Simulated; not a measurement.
# GaCS+ (quintet): trial inputs and their diagnosis

2 inputs are run for GaCS+ (quintet) as typed; the log has to tell whether the result can be used and what must change.

Program: an electronic-structure code, Gaussian basis. Level of theory: the settings change from run to run. These are calculated values, not measurements.

23 further runs of the same task are left out: 7 for a known fault of the program, 6 that didn't finish, 10 set aside as unsound or not needed. Runs told in other sessions of the task aren't counted.

### Step 1. The system

The geometry is a PBE0/def2-TZVP stationary point (not a proven minimum) of the parent state, kept for this charge and spin. No spin-orbit coupling is included. The filled d shell of Ga may be among the frozen orbitals whatever the setting's name suggests.

3 atoms, charge 1, spin multiplicity 5.

Atoms are counted from 1 here; the program's logs count them from 0.

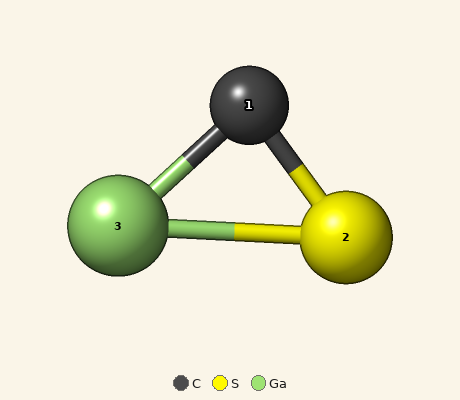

The structure; carbon dark grey, sulfur yellow, gallium green; atoms are numbered from 1 in the order of the file.

### Step 2. Attempt 1

Contents of in.yaml:

```yaml
crystal:
  periodic: [false, false, false]
  atoms:
    - {symbol: C, position_ang: [0.000000, -1.160693, 0.575194]}
    - {symbol: S, position_ang: [0.000000, 0.246092, 1.574708]}
    - {symbol: Ga, position_ang: [0.000000, 0.086769, -0.823279]}
basis:
  gaussian: {orbitals: cc-pVDZ}
total_charge: 1
magnetization: {spin_polarized: false, initial_magnetization: 4}
correlation: {active_space: {window: {electrons: 6, orbitals: 6}, states: [{multiplicity: 5, weights: [1, 1]}], root: 5}}
scf: {lower_state_search: light}
```

The run is started by

```bash
> dft run in.yaml --threads 1 --pin off --events-out ev --progress --plain --max-ram 2393MiB
```

What it wrote:

```text
Error: the active space averages no state 5, counted from zero
```

It took 0.03 s on 1 thread of AMD EPYC 7B13, shared host.

What is wrong: The run was refused. The root asked for lies beyond the states averaged. To mend it, average more states or name a lower root.

### Step 3. Attempt 2

Contents of in.yaml:

```yaml
crystal:
  periodic: [false, false, false]
  atoms:
    - {symbol: C, position_ang: [0.000000, -1.160693, 0.575194]}
    - {symbol: S, position_ang: [0.000000, 0.246092, 1.574708]}
    - {symbol: Ga, position_ang: [0.000000, 0.086769, -0.823279]}
basis:
  gaussian: {orbitals: cc-pVDZ}
total_charge: 1
magnetization: {spin_polarized: false, initial_magnetization: 4}
hamiltonian: {xc: pbe0}
correlation: {method: fic_mrcisd_q, electrons: outside_noble_gas, active_space: {window: {electrons: 6, orbitals: 6}}}
scf: {lower_state_search: off}
```

Same command.

What it wrote:

```text
Error: invalid value for `correlation.active_space`: it starts from restricted Hartree–Fock orbitals; set hamiltonian.xc: hf without magnetization.spin_polarized
```

It took 0.03 s on 1 thread of AMD EPYC 7B13, shared host.

**Diagnosis.** The run was refused. An active space is asked on a functional's orbitals. Cure: start from Hartree-Fock.

### Step 4. How the runs ended

```csv
attempt,level,ended,cause,time
1,"CASSCF(6,6)/cc-pVDZ",refused,the root asked for lies beyond the states averaged,0.03 s
2,"MRCISD+Q(6,6)/cc-pVDZ",refused,an active space is asked on a functional's orbitals,0.03 s
```

2 refused.
